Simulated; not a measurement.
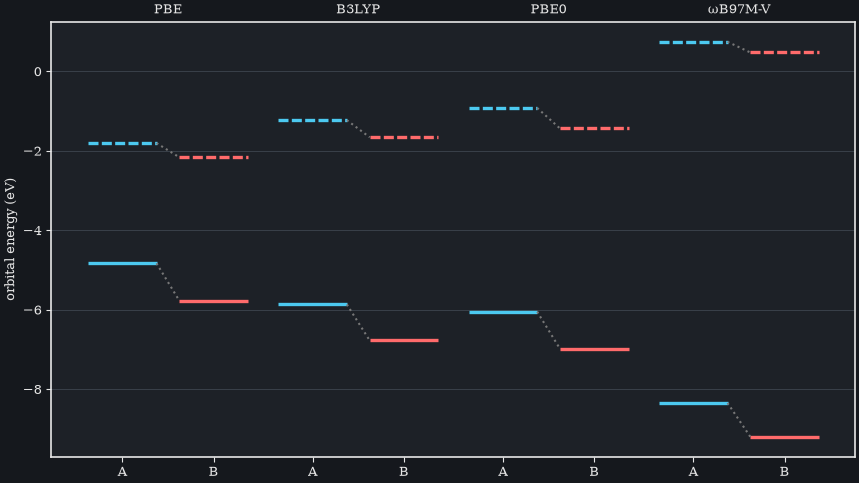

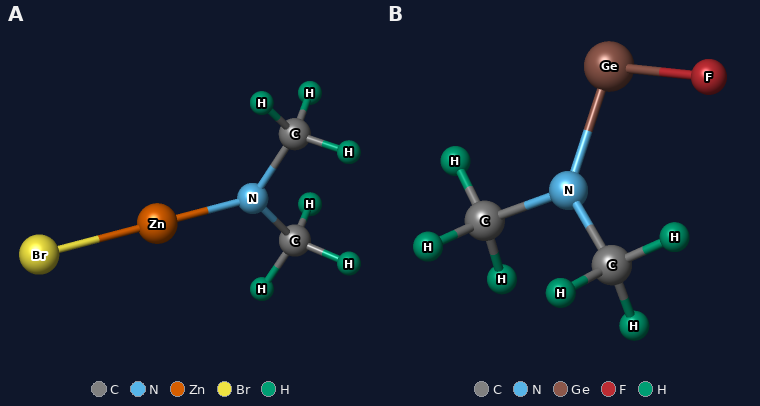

One change: A, C₂H₆BrNZn (SMILES C[N](C)[Zn][Br]), becomes B, C₂H₆FGeN (SMILES C[N](C)[Ge][F]). ZnBr (bound through Zn) on N is replaced by GeF (bound through Ge). HOMO (solid) and LUMO (dashed) computed in def2-TZVPP at PBE0-D4/def2-TZVP geometries, both minima by their frequencies, gas phase. Empty levels above zero depend strongly on the basis.

Question: What does the change do to HOMO and LUMO?

Answer: PBE: the HOMO falls by 0.94 eV, the LUMO falls by 0.36 eV, and the separation goes from 3.02 to 3.61 eV. B3LYP: the HOMO falls by 0.91 eV, the LUMO falls by 0.43 eV, and the separation goes from 4.64 to 5.11 eV. PBE0: the HOMO falls by 0.94 eV, the LUMO falls by 0.52 eV, and the separation goes from 5.13 to 5.55 eV. ωB97M-V: the HOMO falls by 0.85 eV, the LUMO falls by 0.27 eV, and the separation goes from 9.09 to 9.67 eV.

Question: Do the functionals agree on the effect?

Answer: They agree on the direction for both levels; the HOMO shift lies between −0.94 and −0.85 eV and the LUMO shift between −0.52 and −0.27 eV, while the separations themselves differ by up to 6.1 eV between functionals.

Note: one conformer of each flexible molecule.
